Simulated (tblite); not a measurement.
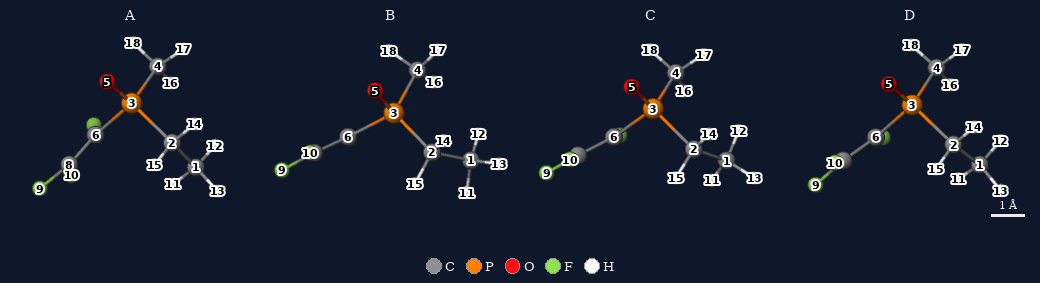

4 geometries from one relaxation of C$_{5}$H$_{8}$F$_{3}$OP, in shuffled order. The picture is a ball-and-stick view, seen at a tilt.

All numbers below come from tblite, GFN2-xTB geometry optimisation, gas phase. 

Put them in the order of the run, from the start to the converged end.

Answer. B, C, D, A. They are steps 0, 31, 93, 156, at +0.960 eV, +0.110 eV, +0.017 eV relative to the last. After 156 geometry steps the energy has fallen by 0.960 eV. The largest move after the best rigid fit is that of an H atom, 1.11 Å. By element the largest moves are H 1.11 Å, F 0.99 Å, C 0.62 Å, P 0.37 Å, O 0.37 Å. Some distances before and after: O–P 1.528 → 1.463 Å, C–P 1.778 → 1.835 Å, C–P 1.799 → 1.850 Å, C–F 1.369 → 1.323 Å. Among the angles between lasting bonds that change: C–C–F 116.9° → 128.0°, C–P–O 106.2° → 114.9°, C–P–C 113.2° → 104.6°. Among other motions, groups turn about C–C by about 45°, C–P by about 35°, C–P by about 25°.
